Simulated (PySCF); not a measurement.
## A study: AlI₃, SMILES `I[Al](I)I`

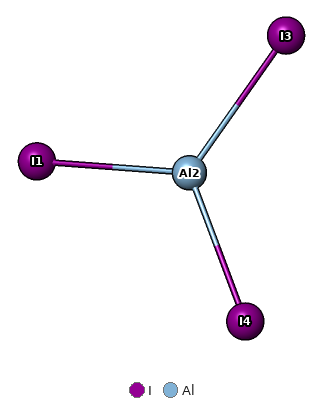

The molecule, with its atoms numbered as below. No frequency check shows the geometry to be a minimum.

Geometry (Å), atoms numbered from 1:

```
I1      -1.8281   -1.7232    0.0000
Al2     -0.0007    0.0000    0.0000
I3      -0.5781    2.4449    0.0000
I4       2.4065   -0.7217    0.0000
```

Part 1: Bonding charge

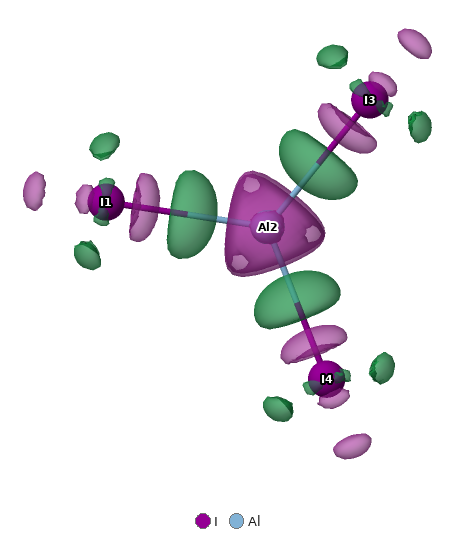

Deformation density (molecule less spherical, spin-averaged free atoms at the same positions), surfaces at ±0.04 e/Å³; green: gain, purple: loss.

Computed with PySCF, B3LYP/def2-SVPD, geometry: GFN2-xTB. Core potentials replace the inner electrons of I; spin–orbit coupling isn't included.

Question: Describe the bonding that the map shows.

Answer: I1–Al2, Al2–I3 and Al2–I4: +0.06 e/Å³ at the bond critical point (bond length 2.51 Å). In all, 1.0 electrons gather in the regions of gain relative to the promolecule. A small or negative value marks a very polar bond, one between electron-rich atoms, whose free-atom densities already overlap strongly, a long bond to a heavier atom, or a closed-shell contact such as a hydrogen bond.

Question: Where do the Hirshfeld charges lie?

Answer: The highest Hirshfeld charge is on Al2 (+0.35 e), the lowest on I1, I3 and I4 (−0.12 e).

```json
{"atom": "I1", "charge (e)": "−0.12"}
{"atom": "Al2", "charge (e)": "+0.35"}
{"atom": "I3", "charge (e)": "−0.12"}
{"atom": "I4", "charge (e)": "−0.12"}
```

Part 2: Bond critical points

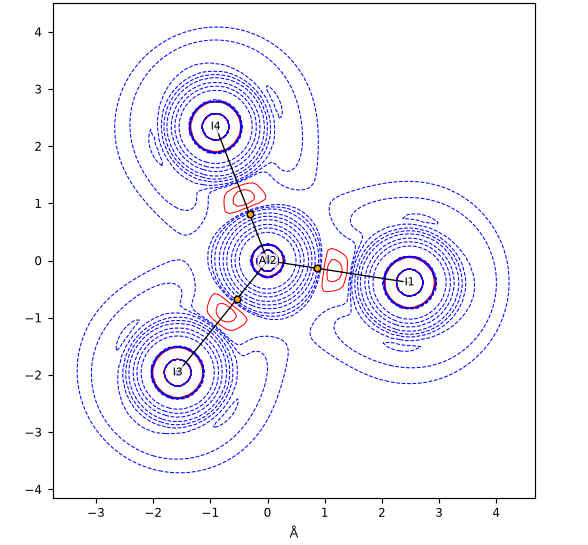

Negative Laplacian of the density (−∇²ρ) in the molecular plane (solid red lines positive, dashed blue lines negative, contours at ±0.02 to ±8 a.u.), with bond paths and bond critical points (dots).

Question: At which bond critical points in this plane is charge locally concentrated, and at which depleted?

Answer: At none is it concentrated. Depleted (∇²ρ > 0): I1–Al2, Al2–I3 and Al2–I4 (+0.10 a.u., H = −0.018).

Question: Where along I1–Al2 does the critical point lie?

Answer: 1.64 Å from I1 and 0.87 Å from Al2.

Part 3: Electrostatic potential

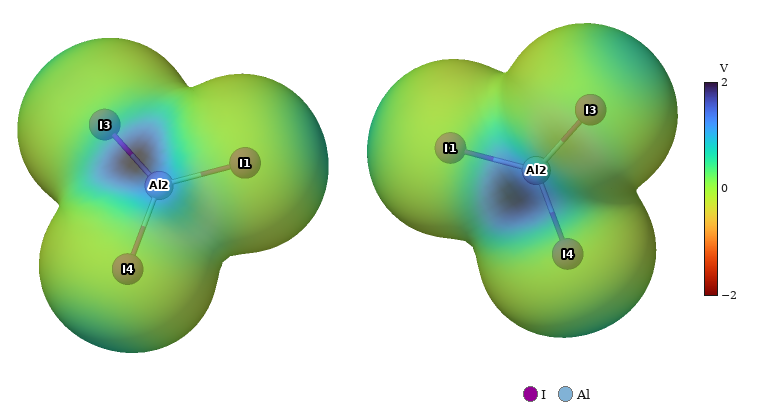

Electrostatic potential on the surface of electron density 0.001 a.u. (back view left, front view right).

Question: Where are the extremes of the potential on the surface?

Answer: Highest: 2.00 V, off the molecular plane, over Al2 (2.1 Å), and at like points elsewhere. Further maxima include 0.65 V, 2.3 Å from I4, and at like points elsewhere. Lowest: −0.23 V, 2.5 Å from I4, and at like points elsewhere. The surface is sampled at points, so like sites can differ by a few per cent and only the strongest of them is named.

Question: Does I4 carry a σ-hole?

Answer: Yes: a local maximum of +0.65 V lies on the extension of the Al2–I4 bond.

Part 4: In an electric field

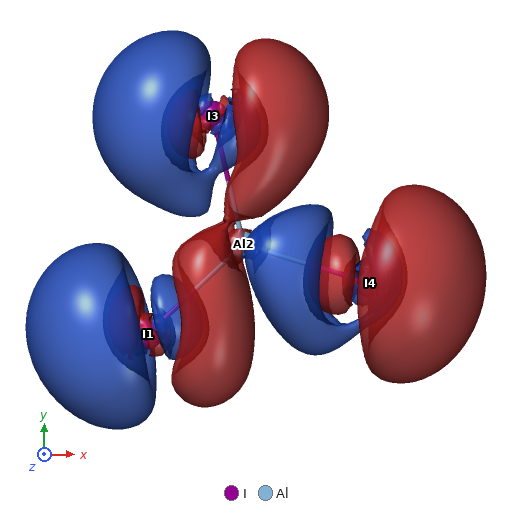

Change of the electron density in a uniform field of 0.21 V/Å, surfaces at ±0.0008 e/Å³ (blue: gain, red: loss).

Method: B3LYP/def2-SVPD; geometry: GFN2-xTB; program: PySCF. Core potentials replace the inner electrons of I; spin–orbit coupling isn't included.

Question: Along which Cartesian direction does the field point?

Answer: Along +x: electrons gather on the −x side, against the field.

Question: What dipole is induced, and what polarisability does it imply?

Answer: The induced dipole is 1.62 D (along the field); α along this axis, from the fields in both directions, is 160 bohr³ (23.7 Å³).

Question: Which atoms gain and lose the most charge?

Answer: Electrons gather most on I1 (Hirshfeld charge changes by −0.032 e) and leave I4 most (+0.043 e); 0.101 electrons are displaced in all.

Part 5: Removing or adding an electron

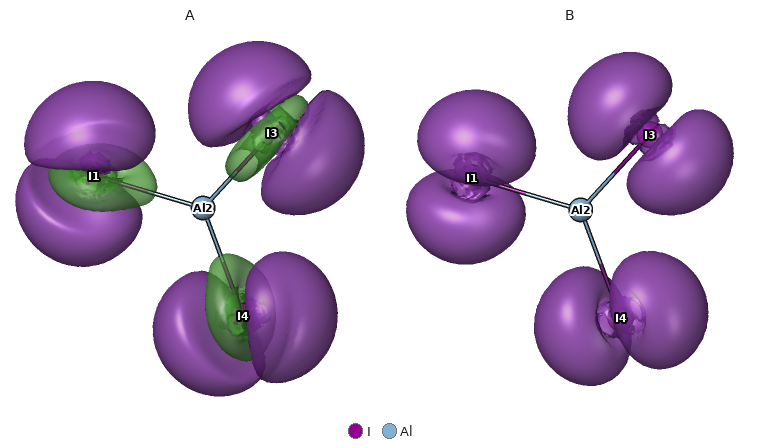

The Fukui function f⁻ from two separate SCF calculations and the density of the HOMO, at ±0.006 e/Å³ (purple positive, green negative).

Question: Which panel is which, and how good is the frozen-orbital picture?

Answer: A is f⁻ (it has negative regions), B the HOMO density. The HOMO lies on I1, I3 and I4 (32 % each); f⁻ (Hirshfeld-condensed) is largest on I1, I3 and I4 (0.31 each); the vertical ionisation energy is 9.30 eV. Relaxation shifts 3 % of the electron between atoms. The orbital energy is −7.49 eV.

The PySCF runs shown took 17 s, 41 s and 5 min on 1 thread of Arm Neoverse V1, with other jobs on the host.
